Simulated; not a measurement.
# GeH7P: the cost of one run

All numbers below are computed with an electronic-structure code (RHF/def2-SVP).

**1. The structure to begin with**

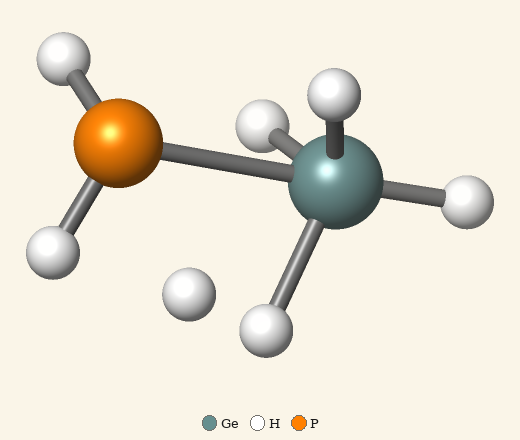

Start, viewed from a chosen angle; germanium teal, hydrogen white, phosphorus orange.

As a file:

```xyz
9

Ge    0.0000    0.0000    0.0000
H     0.0000    0.0000    1.9000
H     1.4616    0.0000   -0.5162
H    -0.7300    1.2648   -0.5162
H    -0.7300   -1.2648   -0.5162
P    -2.4389    0.0000    0.8104
H    -3.2053   -0.8853    0.0071
H    -2.4887   -0.4268    2.1638
H    -0.9745    0.0000    1.9571
```

**2. Pulling towards end A**

Springs on the bonds that form and break draw the guess towards this end; the thresholds are loose.

File input.yaml:

```yaml
crystal:
  periodic: [false, false, false]
  atoms:
    - { symbol: Ge, position_ang: [0.0, 0.0, 0.0] }
    - { symbol: H, position_ang: [0.0, 0.0, 1.9] }
    - { symbol: H, position_ang: [1.4616, 0.0, -0.5162] }
    - { symbol: H, position_ang: [-0.73, 1.2648, -0.5162] }
    - { symbol: H, position_ang: [-0.73, -1.2648, -0.5162] }
    - { symbol: P, position_ang: [-2.4389, 0.0, 0.8104] }
    - { symbol: H, position_ang: [-3.2053, -0.8853, 0.0071] }
    - { symbol: H, position_ang: [-2.4887, -0.4268, 2.1638] }
    - { symbol: H, position_ang: [-0.9745, 0.0, 1.9571] }
basis:
  gaussian: { orbitals: def2-SVP }
hamiltonian:
  xc: hf
relax:
  f_tol: 0.15
  max_steps: 25
  restrain:
    - { distance: [0, 5], at: 3.47, k: 30.0 }
    - { distance: [8, 1], at: 1.86, k: 30.0 }
    - { distance: [0, 1], at: 1.55, k: 30.0 }
    - { distance: [8, 5], at: 1.42, k: 30.0 }
```

Run with:

```bash
$ dft run input.yaml --threads 1 --pin off --max-ram 2048MiB --backend cpu --events-out ev --progress --plain --runs-dir out
```

**Question.** How long does this run take on 1 thread of Arm Neoverse V2, shared host, and how much memory does it need?

About 17 s, with a peak of 0.16 GiB.
